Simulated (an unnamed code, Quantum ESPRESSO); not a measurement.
# Ru(0001), 6 layers: vacuum level and surface dipole, part 3 of 6

Aim: the work function of each face of Ru(0001), 6 layers, and how it moves with functional, pseudopotentials and boundary condition.

Quantum ESPRESSO 7.5; plane-wave DFT, PBE, GBRV ultrasoft pseudopotentials; cross-check by the unnamed code with PAW datasets.

So far. Step 5 (Macroscopic average): Where the running mean is not flat inside, average.x's window, rounded to the grid, doesn't match the spacings there. Step 6 (Density by pp.x): The density integrates to 96.000 electrons, as the 96 of the input ask.

## 7. Projected density of states

Projections on atomic orbitals tell which layers and orbitals hold the states near the zero of energy.

pdos.in

```
&projwfc
  prefix = 'scf'
  outdir = './out'
  filpdos = 'pdos'
  Emin = 0.966
  Emax = 12.966
  DeltaE = 0.1
  ngauss = 0
  degauss = 0.01
/
```

Run with:

```bash
> OMP_NUM_THREADS=1 mpirun -n 4 projwfc.x -in pdos.in > pdos.out
```

What it wrote:

```text
[banner, memory and clock lines left out]
Program PROJWFC v.7.5 starts

          URL

     ./out/scf.save/

     IMPORTANT: XC functional enforced from input :
     Exchange-correlation= PBE
                           (   1   4   3   4   0   0   0)
     Any further DFT definition will be discarded
     Please, verify this is what you really want

     negative rho (up, down):  4.714E-01 0.000E+00

     Gaussian broadening (read from input): ngauss,degauss=   0    0.010000

     Calling projwave ....
     one sub-group per band group will be used

     linear algebra parallelized on   4 procs

  Problem Sizes
  natomwfc =           78
  nx       =           39
  nbnd     =           58
  nkstot   =           19
  npwx     =         1265
  nkb      =          108

     Atomic states used for projection
     (read from pseudopotential files):

     state #   1: atom   1 (Ru ), wfc  1 (l=0 m= 1)
     state #   2: atom   1 (Ru ), wfc  2 (l=1 m= 1)
     state #   3: atom   1 (Ru ), wfc  2 (l=1 m= 2)
     state #   4: atom   1 (Ru ), wfc  2 (l=1 m= 3)
     state #   5: atom   1 (Ru ), wfc  3 (l=2 m= 1)
     state #   6: atom   1 (Ru ), wfc  3 (l=2 m= 2)
     state #   7: atom   1 (Ru ), wfc  3 (l=2 m= 3)
     state #   8: atom   1 (Ru ), wfc  3 (l=2 m= 4)
     state #   9: atom   1 (Ru ), wfc  3 (l=2 m= 5)
     state #  10: atom   1 (Ru ), wfc  4 (l=0 m= 1)
     state #  11: atom   1 (Ru ), wfc  5 (l=1 m= 1)
     state #  12: atom   1 (Ru ), wfc  5 (l=1 m= 2)
     state #  13: atom   1 (Ru ), wfc  5 (l=1 m= 3)
     state #  14: atom   2 (Ru ), wfc  1 (l=0 m= 1)
     state #  15: atom   2 (Ru ), wfc  2 (l=1 m= 1)
     state #  16: atom   2 (Ru ), wfc  2 (l=1 m= 2)
     state #  17: atom   2 (Ru ), wfc  2 (l=1 m= 3)
     state #  18: atom   2 (Ru ), wfc  3 (l=2 m= 1)
     state #  19: atom   2 (Ru ), wfc  3 (l=2 m= 2)
     state #  20: atom   2 (Ru ), wfc  3 (l=2 m= 3)
     state #  21: atom   2 (Ru ), wfc  3 (l=2 m= 4)
     state #  22: atom   2 (Ru ), wfc  3 (l=2 m= 5)
     state #  23: atom   2 (Ru ), wfc  4 (l=0 m= 1)
     state #  24: atom   2 (Ru ), wfc  5 (l=1 m= 1)
     state #  25: atom   2 (Ru ), wfc  5 (l=1 m= 2)
     state #  26: atom   2 (Ru ), wfc  5 (l=1 m= 3)
     state #  27: atom   3 (Ru ), wfc  1 (l=0 m= 1)
     state #  28: atom   3 (Ru ), wfc  2 (l=1 m= 1)
     state #  29: atom   3 (Ru ), wfc  2 (l=1 m= 2)
     state #  30: atom   3 (Ru ), wfc  2 (l=1 m= 3)
     state #  31: atom   3 (Ru ), wfc  3 (l=2 m= 1)
     state #  32: atom   3 (Ru ), wfc  3 (l=2 m= 2)
     state #  33: atom   3 (Ru ), wfc  3 (l=2 m= 3)
     state #  34: atom   3 (Ru ), wfc  3 (l=2 m= 4)
     state #  35: atom   3 (Ru ), wfc  3 (l=2 m= 5)
     state #  36: atom   3 (Ru ), wfc  4 (l=0 m= 1)
     state #  37: atom   3 (Ru ), wfc  5 (l=1 m= 1)
     state #  38: atom   3 (Ru ), wfc  5 (l=1 m= 2)
     state #  39: atom   3 (Ru ), wfc  5 (l=1 m= 3)
     state #  40: atom   4 (Ru ), wfc  1 (l=0 m= 1)
     state #  41: atom   4 (Ru ), wfc  2 (l=1 m= 1)
     state #  42: atom   4 (Ru ), wfc  2 (l=1 m= 2)
     state #  43: atom   4 (Ru ), wfc  2 (l=1 m= 3)
     state #  44: atom   4 (Ru ), wfc  3 (l=2 m= 1)
     state #  45: atom   4 (Ru ), wfc  3 (l=2 m= 2)
     state #  46: atom   4 (Ru ), wfc  3 (l=2 m= 3)
     state #  47: atom   4 (Ru ), wfc  3 (l=2 m= 4)
     state #  48: atom   4 (Ru ), wfc  3 (l=2 m= 5)
     state #  49: atom   4 (Ru ), wfc  4 (l=0 m= 1)
     state #  50: atom   4 (Ru ), wfc  5 (l=1 m= 1)
     state #  51: atom   4 (Ru ), wfc  5 (l=1 m= 2)
     state #  52: atom   4 (Ru ), wfc  5 (l=1 m= 3)
     state #  53: atom   5 (Ru ), wfc  1 (l=0 m= 1)
     state #  54: atom   5 (Ru ), wfc  2 (l=1 m= 1)
     state #  55: atom   5 (Ru ), wfc  2 (l=1 m= 2)
     state #  56: atom   5 (Ru ), wfc  2 (l=1 m= 3)
     state #  57: atom   5 (Ru ), wfc  3 (l=2 m= 1)
     state #  58: atom   5 (Ru ), wfc  3 (l=2 m= 2)
     state #  59: atom   5 (Ru ), wfc  3 (l=2 m= 3)
     state #  60: atom   5 (Ru ), wfc  3 (l=2 m= 4)
     state #  61: atom   5 (Ru ), wfc  3 (l=2 m= 5)
     state #  62: atom   5 (Ru ), wfc  4 (l=0 m= 1)
     state #  63: atom   5 (Ru ), wfc  5 (l=1 m= 1)
     state #  64: atom   5 (Ru ), wfc  5 (l=1 m= 2)
     state #  65: atom   5 (Ru ), wfc  5 (l=1 m= 3)
     state #  66: atom   6 (Ru ), wfc  1 (l=0 m= 1)
     state #  67: atom   6 (Ru ), wfc  2 (l=1 m= 1)
     state #  68: atom   6 (Ru ), wfc  2 (l=1 m= 2)
     state #  69: atom   6 (Ru ), wfc  2 (l=1 m= 3)
     state #  70: atom   6 (Ru ), wfc  3 (l=2 m= 1)
     state #  71: atom   6 (Ru ), wfc  3 (l=2 m= 2)
     state #  72: atom   6 (Ru ), wfc  3 (l=2 m= 3)
     state #  73: atom   6 (Ru ), wfc  3 (l=2 m= 4)
     state #  74: atom   6 (Ru ), wfc  3 (l=2 m= 5)
     state #  75: atom   6 (Ru ), wfc  4 (l=0 m= 1)
     state #  76: atom   6 (Ru ), wfc  5 (l=1 m= 1)
     state #  77: atom   6 (Ru ), wfc  5 (l=1 m= 2)
     state #  78: atom   6 (Ru ), wfc  5 (l=1 m= 3)

[... projections of each state ...]
Lowdin Charges:

     Atom #   1: total charge =  15.9682, s =  2.3591,
     Atom #   1: total charge =  15.9682, p =  6.9061, pz=  2.2388, px=  2.3337, py=  2.3337,
     Atom #   1: total charge =  15.9682, d =  6.7030, dz2=  1.2947, dxz=  1.3740, dyz=  1.3740, dx2-y2=  1.3301, dxy=  1.3301,
     Atom #   2: total charge =  15.9823, s =  2.3053,
     Atom #   2: total charge =  15.9823, p =  7.0598, pz=  2.3603, px=  2.3498, py=  2.3498,
     Atom #   2: total charge =  15.9823, d =  6.6172, dz2=  1.3362, dxz=  1.3039, dyz=  1.3039, dx2-y2=  1.3366, dxy=  1.3366,
     Atom #   3: total charge =  15.9850, s =  2.3020,
     Atom #   3: total charge =  15.9850, p =  7.0382, pz=  2.3507, px=  2.3437, py=  2.3437,
     Atom #   3: total charge =  15.9850, d =  6.6448, dz2=  1.2987, dxz=  1.3475, dyz=  1.3475, dx2-y2=  1.3256, dxy=  1.3256,
     Atom #   4: total charge =  15.9850, s =  2.3020,
     Atom #   4: total charge =  15.9850, p =  7.0382, pz=  2.3507, px=  2.3437, py=  2.3437,
     Atom #   4: total charge =  15.9850, d =  6.6448, dz2=  1.2987, dxz=  1.3475, dyz=  1.3475, dx2-y2=  1.3256, dxy=  1.3256,
     Atom #   5: total charge =  15.9823, s =  2.3053,
     Atom #   5: total charge =  15.9823, p =  7.0598, pz=  2.3603, px=  2.3498, py=  2.3498,
     Atom #   5: total charge =  15.9823, d =  6.6172, dz2=  1.3362, dxz=  1.3039, dyz=  1.3039, dx2-y2=  1.3366, dxy=  1.3366,
     Atom #   6: total charge =  15.9682, s =  2.3591,
     Atom #   6: total charge =  15.9682, p =  6.9061, pz=  2.2388, px=  2.3337, py=  2.3337,
     Atom #   6: total charge =  15.9682, d =  6.7030, dz2=  1.2947, dxz=  1.3740, dyz=  1.3740, dx2-y2=  1.3301, dxy=  1.3301,
     Spilling Parameter:   0.0013
```

This step gave:

| Quantity | Value |
| --- | --- |
| spilling of the projection | 0.0013 |

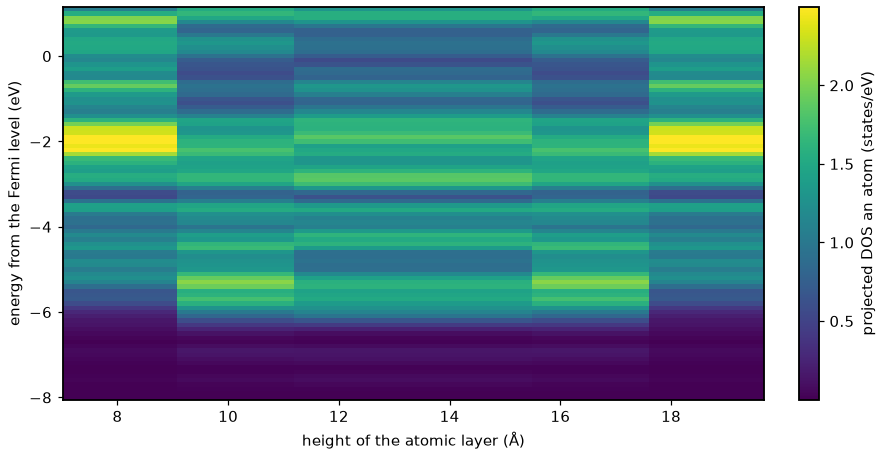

Projected DOS an atom over height of the atomic layer and energy from the Fermi level. Columns are the atomic layers from the bottom up.

The atomic orbitals miss 0.1 % of the occupied states; for empty states the projections can miss much more.

## 8. SCF with pw.x: open boundaries by the effective screening medium

Open boundaries by another road: assume_isolated = 'esm' with bc1, the slab centred on z = 0.

esm.in

```
&control
  prefix = 'esm'
  outdir = './out'
  pseudo_dir = './pseudo'
  calculation = 'scf'
  tprnfor = .true.
/
&system
  ibrav = 0
  nat = 6
  ntyp = 1
  ecutwfc = 40
  ecutrho = 200
  occupations = 'smearing'
  smearing = 'mv'
  degauss = 0.02
  assume_isolated = 'esm'
  esm_bc = 'bc1'
/
&electrons
  conv_thr = 1e-07
  mixing_beta = 0.4
  electron_maxstep = 120
  mixing_mode = 'local-TF'
/
ATOMIC_SPECIES
  Ru  101.0700  ru_pbe_v1.2.uspp.F.UPF
CELL_PARAMETERS angstrom
  2.70000000000000 0.00000000000000 0.00000000000000
  1.35000000000000 2.33826859021798 0.00000000000000
  0.00000000000000 0.00000000000000 26.69200000000000
ATOMIC_POSITIONS crystal
  Ru  0.666666666700 0.666666666700 -0.198458497000
  Ru  0.000000000000 0.000000000000 -0.120864887000
  Ru  0.666666666700 0.666666666700 -0.040056945900
  Ru  0.000000000000 0.000000000000 0.040056945900
  Ru  0.666666666700 0.666666666700 0.120864887000
  Ru  0.000000000000 0.000000000000 0.198458497000
K_POINTS automatic
  12 12 1 0 0 0
```

Run with:

```bash
> OMP_NUM_THREADS=1 mpirun -n 4 pw.x -nk 4 -in esm.in > esm.out
```

What it wrote:

```text
[banner, memory and clock lines left out]
Program PWSCF v.7.5 starts
[citation notice left out]

[...]
Message from routine setup:
[...]
bravais-lattice index     =            0
     lattice parameter (alat)  =       5.1023  a.u.
     unit-cell volume          =    1137.1975 (a.u.)^3
     number of atoms/cell      =            6
     number of atomic types    =            1
     number of electrons       =        96.00
     number of Kohn-Sham states=           58
     kinetic-energy cutoff     =      40.0000  Ry
     charge density cutoff     =     200.0000  Ry
     scf convergence threshold =      1.0E-07
     mixing beta               =       0.4000
     number of iterations used =            8  local-TF  mixing
     Exchange-correlation= SLA  PW   PBE  PBE
                           (   1   4   3   4   0   0   0)

     Effective Screening Medium Method
     Boundary Conditions: Vacuum-Slab-Vacuum
     total charge in unit cell        =   0.0000
     grid points for fit at edges     =        4

[...]
PseudoPot. # 1 for Ru read from file:
     ./pseudo/ru_pbe_v1.2.uspp.F.UPF
     Pseudo is Ultrasoft + core correction, Zval = 16.0
     Generated by new atomic code, or converted to UPF format
     Using radial grid of  967 points,  6 beta functions with:
                l(1) =   0
                l(2) =   0
                l(3) =   1
                l(4) =   1
                l(5) =   2
                l(6) =   2
     Q(r) pseudized with  8 coefficients,  rinner =    1.300   1.300   1.300
                                                       1.300   1.300

     atomic species   valence    mass     pseudopotential
     Ru               16.00   101.07000     Ru( 1.00)

     12 Sym. Ops., with inversion, found ( 6 have fractional translation)

[...]
number of k points=    19  Marzari-Vanderbilt smearing, width (Ry)=  0.0200
[...]
Dense  grid:    54491 G-vectors     FFT dimensions: (  24,  24, 240)

     Smooth grid:    38849 G-vectors     FFT dimensions: (  24,  24, 216)

     Initial potential from superposition of free atoms

     starting charge      89.9999, renormalised to      96.0000

     negative rho (up, down):  4.850E-01 0.000E+00
     Starting wfcs are   78 randomized atomic wfcs

     Self-consistent Calculation

     iteration #  1     ecut=    40.00 Ry     beta= 0.40
     Davidson diagonalization with overlap
     ethr =  1.00E-02,  avg # of iterations =  2.2

     negative rho (up, down):  4.760E-01 0.000E+00

     total energy              =   -1166.15611584 Ry
     estimated scf accuracy    <       6.77460544 Ry

     iteration #  2     ecut=    40.00 Ry     beta= 0.40
[...]
negative rho (up, down):  5.014E-01 0.000E+00

[...]
total energy              =   -1164.09464393 Ry
     estimated scf accuracy    <       3.75982852 Ry

     iteration #  3     ecut=    40.00 Ry     beta= 0.40
[...]
negative rho (up, down):  5.147E-01 0.000E+00

[...]
total energy              =   -1165.11634399 Ry
     estimated scf accuracy    <       0.32348814 Ry

     iteration #  4     ecut=    40.00 Ry     beta= 0.40
[...]
negative rho (up, down):  5.182E-01 0.000E+00

[...]
total energy              =   -1165.36220550 Ry
     estimated scf accuracy    <       0.11328616 Ry

     iteration #  5     ecut=    40.00 Ry     beta= 0.40
[...]
negative rho (up, down):  5.156E-01 0.000E+00

[...]
total energy              =   -1165.36348175 Ry
     estimated scf accuracy    <       0.07013176 Ry

     iteration #  6     ecut=    40.00 Ry     beta= 0.40
[...]
negative rho (up, down):  5.225E-01 0.000E+00

[...]
total energy              =   -1165.40748788 Ry
     estimated scf accuracy    <       0.09513364 Ry

[...]
iteration # 21     ecut=    40.00 Ry     beta= 0.40
[...]
negative rho (up, down):  4.715E-01 0.000E+00

[...]
total energy              =   -1165.40154539 Ry
     estimated scf accuracy    <       0.00000010 Ry

     iteration # 22     ecut=    40.00 Ry     beta= 0.40
[...]
c_bands:  2 eigenvalues not converged
     c_bands:  3 eigenvalues not converged
     c_bands:  1 eigenvalues not converged
[...]
negative rho (up, down):  4.715E-01 0.000E+00

[...]
total energy              =   -1165.40158246 Ry
     estimated scf accuracy    <       0.00000175 Ry

     iteration # 23     ecut=    40.00 Ry     beta= 0.40
[...]
negative rho (up, down):  4.714E-01 0.000E+00

[...]
total energy              =   -1165.40157260 Ry
     estimated scf accuracy    <       0.00000047 Ry

     iteration # 24     ecut=    40.00 Ry     beta= 0.40
[...]
negative rho (up, down):  4.714E-01 0.000E+00

[...]
End of self-consistent calculation

          k = 0.0000 0.0000 0.0000 (  4829 PWs)   bands (ev):

   -78.3316 -78.3269 -78.1456 -78.0463 -77.8260 -77.8259 -48.7094 -48.5885
   -48.2296 -47.8785 -47.8785 -47.8755 -47.8755 -47.8408 -47.7021 -47.7021
   -47.6475 -47.6190 -47.6190 -47.5751 -47.3830 -47.3830 -47.3830 -47.3830
   -12.8414 -12.1732 -11.3212 -11.2348 -10.9269 -10.7757  -7.9558  -7.9558
    -7.8437  -7.8437  -7.7986  -7.7986  -7.7757  -7.7715  -7.4717  -7.4717
    -7.4681  -7.1519  -7.1519  -7.0906  -7.0568  -7.0568  -6.1155  -6.1155
    -5.8713  -5.5261  -5.5261  -4.7923  -4.7923  -4.4599  -4.1514  -4.1514
    -3.8856  -3.8354

          k = 0.0000 0.0962 0.0000 (  4815 PWs)   bands (ev):

   -78.3231 -78.3187 -78.1376 -78.0410 -77.8194 -77.8193 -48.6887 -48.5757
   -48.2354 -47.9608 -47.9208 -47.8926 -47.8890 -47.8333 -47.7259 -47.7156
   -47.6934 -47.6280 -47.6214 -47.5865 -47.4302 -47.4285 -47.3944 -47.3944
   -12.5901 -11.9332 -11.0861 -11.0338 -10.7069 -10.5300  -8.2359  -8.1551
    -8.1219  -8.0190  -7.7820  -7.7581  -7.6786  -7.6142  -7.6033  -7.5120
    -7.3204  -7.2412  -7.1046  -6.9990  -6.9828  -6.8881  -6.3217  -6.1845
    -6.1041  -5.6330  -5.5837  -5.2516  -5.0776  -4.8435  -4.5679  -4.1643
    -3.8467  -3.7752

[...]
the Fermi energy is    -5.0223 ev

!    total energy              =   -1165.40156865 Ry
     estimated scf accuracy    <       0.00000004 Ry
     smearing contrib. (-TS)   =      -0.00039588 Ry
     internal energy E=F+TS    =   -1165.40117277 Ry

     The total energy is F=E-TS. E is the sum of the following terms:
     one-electron contribution =   40746.71700108 Ry
     hartree contribution      =  -20403.31779910 Ry
     xc contribution           =    -155.52887100 Ry
     ewald contribution        =  -21353.27150376 Ry

     convergence has been achieved in  24 iterations

     negative rho (up, down):  4.714E-01 0.000E+00

     Forces acting on atoms (cartesian axes, Ry/au):

     atom    1 type  1   force =     0.00000000    0.00000000   -0.00074535
     atom    2 type  1   force =     0.00000000    0.00000000    0.00087664
     atom    3 type  1   force =     0.00000000    0.00000000   -0.01625224
     atom    4 type  1   force =     0.00000000    0.00000000    0.01625224
     atom    5 type  1   force =     0.00000000    0.00000000   -0.00087664
     atom    6 type  1   force =     0.00000000    0.00000000    0.00074535

     Total force =     0.023042     Total SCF correction =     0.001535

[...]
```

Read from the output:

| Quantity | Value |
| --- | --- |
| Fermi energy | -5.022 eV |
| vacuum line at the lower end of the cell, over the Fermi level | 5.022 eV |
| vacuum line at the upper end of the cell, over the Fermi level | 5.022 eV |

The potential energy, planar mean oscillates, so the rows of the table below give means over windows of 2.12 Å about each position, cut where the curve ends. Its maxima inside the range that stand out by 2 % of the span (Å: eV): -4.2: -2.68, -2.1: -1.90, 0.0: -2.01, 2.1: -1.90, 4.2: -2.68. Its minima: -5.3: -48.5, -3.2: -49.3, -1.1: -48.8, 1.1: -48.8, 3.2: -49.3, 5.3: -48.5.

Electrostatic potential energy of an electron; zero at the Fermi level. The potential energy, planar mean by z; means over each step:

```
 z (Å)  potential energy, planar mean (eV)
-12.29                                5.02
-10.17                                5.02
 -8.05                                4.85
 -5.93                               -16.7
 -3.81                               -21.1
 -1.69                               -20.0
  0.43                               -20.2
  2.55                               -20.1
  4.67                               -20.9
  6.79                               0.617
  8.91                                5.00
 11.03                                5.02
 13.15                                5.02
```

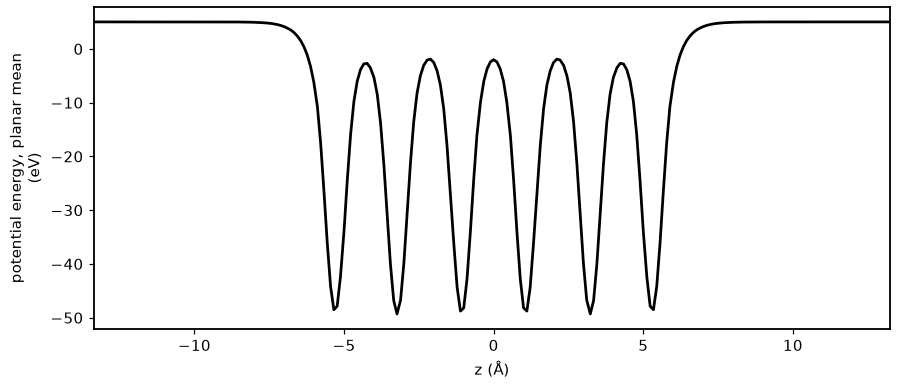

Potential energy, planar mean against z.

The vacuum levels are read from the outermost 0.7 Å of the cell on either side.

The run needed 24 iterations to bring the estimated error under 1e-07 Ry; the largest force on any atom, held or free, is 0.42 eV/Å.

The upper level is 5.022 eV against 5.023 eV from the periodic run.

[end of part 3 of 6]

[Logs are printed without paths, hosts, clocks, repeated set-up lines and the standing remarks that a program may print on its own settings, such as how far it seeks lower states.]

[Hosts, paths, dates, database ids (printed as entryN), source tags and the programs' standing remarks are cut or masked in the printed files.]

[Maps of the electrostatic potential energy from the unnamed code leave out the sawtooth potential of an applied field or a dipole correction, so their vacuum need not be flat; planar profiles and work functions include it.]
